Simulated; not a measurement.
**What do other settings change for generalised stacking fault on (110) of a LiCl-LiBr solid solution (56 atoms)?**

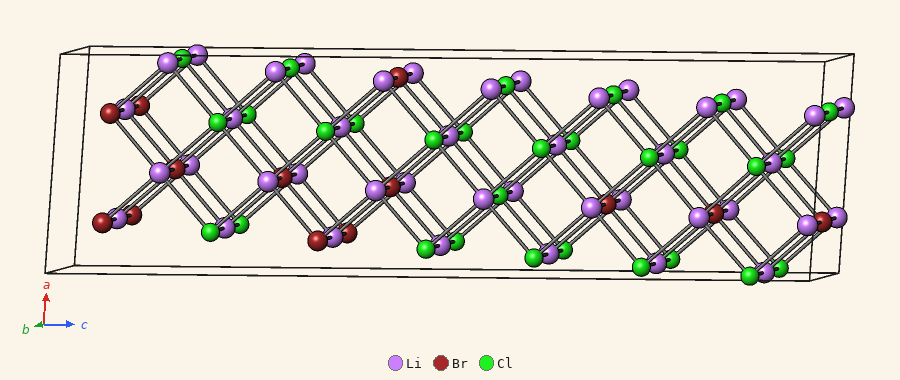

The cell (lithium purple, bromine red, chlorine green). Some periodic images of atoms are drawn too.

The cell holds 56 atoms: 28 Li, 10 Br and 18 Cl. Cell: a = 7.448 Å, b = 5.266 Å, c = 26.333 Å, α = 90.0°, β = 85.9°, γ = 90.0°. It derives from LiCl and LiBr. Rock-salt LiCl lattice (a = 5.2663 Å, the value set for the mixture), cell with z along [110], 2 x 1 x 7 periods; the third cell vector is tilted by 0.500 of 1/2[1-10] and lengthened by 0.2 Å, so the cell holds one fault; displaced by a Gaussian of 0.01 Å; 10 of 28 Cl sites given to Br at random (lattice constant by Vegard's rule between LiCl and LiBr).

Geometry: as built.

Reference run: Kohn-Sham DFT, PBE, PAW (set soft_2), plane waves, cutoff 420 eV, k-mesh 2×3×1, gaussian smearing of 0.025 eV.

| Quantity | Value |
| --- | --- |
| r.m.s. force component | 0.5037 eV/Å |
| pressure | 1.414 GPa |
| gap (highest filled to lowest empty level) | 5.327 eV |
| SCF cycles | 7 |
| time | 17 s on 4 threads of AMD EPYC 9R45, shared host |

Q: Estimate how much each variant changes the results, and its time and memory.
- Γ point alone
- support functions medium
- cutoff 500 eV
- rPW86 exchange with PBE correlation+rVV10

Each row is set against the plane-wave reference (Kohn-Sham DFT, PBE, PAW (set soft_2), plane waves; r.m.s. force component 0.504 eV/Å). Energies are set beside the reference only for runs with its functional, potentials and electron count. The program adds a Pulay correction for the finite basis to its stress, so pressure follows the cutoff otherwise than in a code without one. Times are for 4 threads of AMD EPYC 9R45, shared host. The reference's time includes the DOS and grids, which some other runs skip.

```tsv
run	Δ force, r.m.s. (meV/Å)	share of r.m.s. force (%)	Δ energy (meV/atom)	Δ pressure (GPa)	Δ gap (eV)	cycles	time	host memory (GiB)
reference	-	-	-	-	-	7	17 s	3.0
Γ point alone	35.4	7.03	-25.5	-0.644	-0.0079	7	2.6 s	1.0
support functions medium	0.132	0.0261	-0.250	0.0012	8.0e-4	17	46 s	1.6
cutoff 500 eV	0.019	0.0038	-0.154	-5.0e-4	0	7	20 s	3.8
rPW86 exchange with PBE correlation+rVV10	9.81	1.95	-	-0.659	-0.263	8	21 s	3.3
```

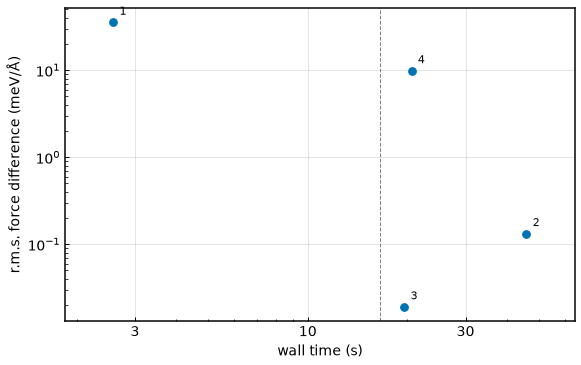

Force difference from the reference against wall time; the dashed line marks the reference's time. Points: 1 Γ point alone; 2 support functions medium; 3 cutoff 500 eV; 4 rPW86 exchange with PBE correlation+rVV10.

The change to rPW86 exchange with PBE correlation+rVV10 moves the forces by 9.8 meV/Å r.m.s. (1.9 %). Among numerical settings the force difference runs from 0.019 meV/Å (cutoff 500 eV) to 35 meV/Å (Γ point alone). At 56 atoms the run with support functions medium takes roughly 2.8 times the time of plane waves (whose run also made extra analyses, so the like-for-like ratio is larger), in 17 SCF cycles against 7. Differences between support functions and plane waves include what basis error the plane-wave run still has. The cell is under 6 Å thick along one periodic direction, so every atom has periodic images of itself close by, which move with it and show among its neighbours and in g(r).

[Logs are printed without paths, hosts, clocks, repeated set-up lines and the standing remarks that a program may print on its own settings, such as how far it seeks lower states.]

[Hosts, paths, dates, database ids (printed as entryN), source tags and the programs' standing remarks are cut or masked in the printed files.]
